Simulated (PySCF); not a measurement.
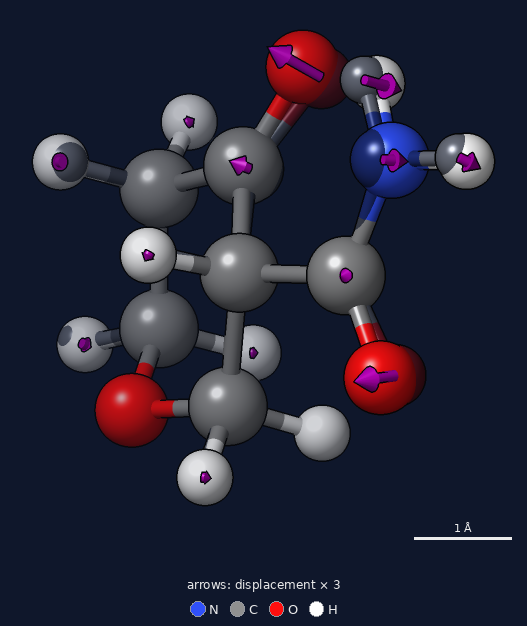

This is a relaxation of C₆H₉NO₃. The starting structure is drawn faded, the final one solid; purple arrows show the displacements, 3 times their true length. The two geometries are superimposed by the best rigid fit.

A ball-and-stick model, seen from a free direction.

The start comes from GFN2-xTB.

Computed with PySCF 2.14.0, density-fitted response routines, PBE0-D3(BJ)/def2-SVP geometry optimisation, gas phase. 

Q: What happened in the run?

A: After 8 geometry steps the energy has fallen by 1.24 kcal/mol. The largest force component goes from 0.7 to 0.019 eV/Å. An O atom moves most after the best rigid fit: 0.24 Å. Largest moves by element: O 0.24 Å, H 0.19 Å, N 0.11 Å, C 0.09 Å. Near-neighbour distances that change, for instance: C–H 1.101 → 1.109 Å, H–N 1.010 → 1.018 Å, C–C 1.545 → 1.539 Å, C–O 1.210 → 1.216 Å. Bond angles that change, for instance: H–N–H 117.6° → 120.3°, C–C–C 115.4° → 117.8°, C–C–H 106.0° → 103.7°.

Time and hardware: the PBE0-D3(BJ)/def2-SVP geometry optimisation behind this (19 atoms in its input) took 4.5 min of wall time on one thread (processor not recorded).
